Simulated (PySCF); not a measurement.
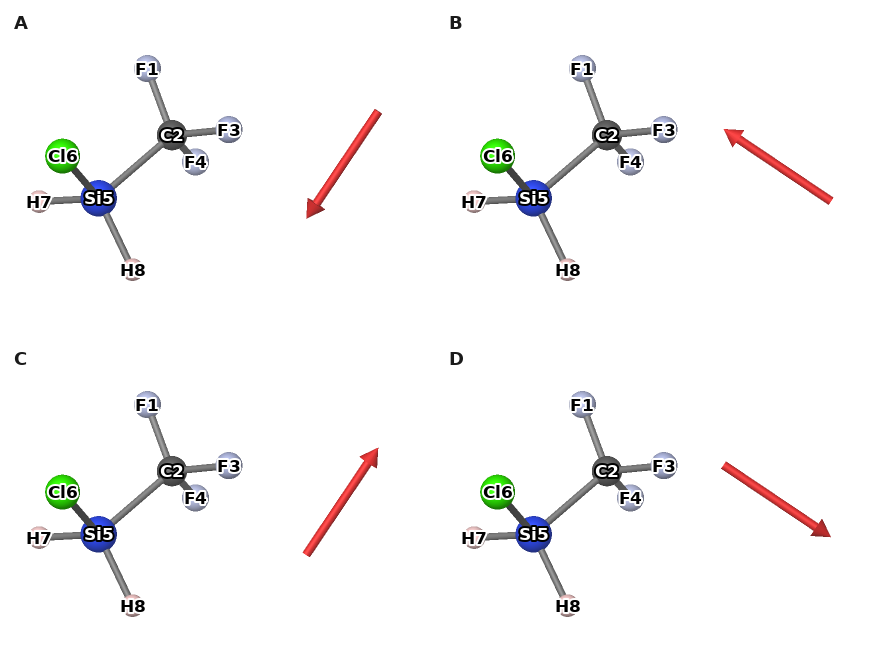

The same molecule four times, each with an arrow. Computed geometry: PBE0-D3(BJ)/def2-SVP optimisation. No frequency run is at hand to confirm it as a minimum. Method: WP04/pcSseg-2, gas phase (PySCF 2.14.0).

**Which arrow points along the dipole moment, from the negative to the positive end?**

A. The dipole moment is 2.10 D; it points from the side of F1, F3 to the side of H7, H8 (the outermost atoms at the two ends).

Timing: the WP04/pcSseg-2 NMR shielding run behind this (8 atoms in its input) took 25 s of wall time on one thread of Arm Neoverse V1, with a peak memory of 1.1 GiB. The host was shared, so the time is rough.
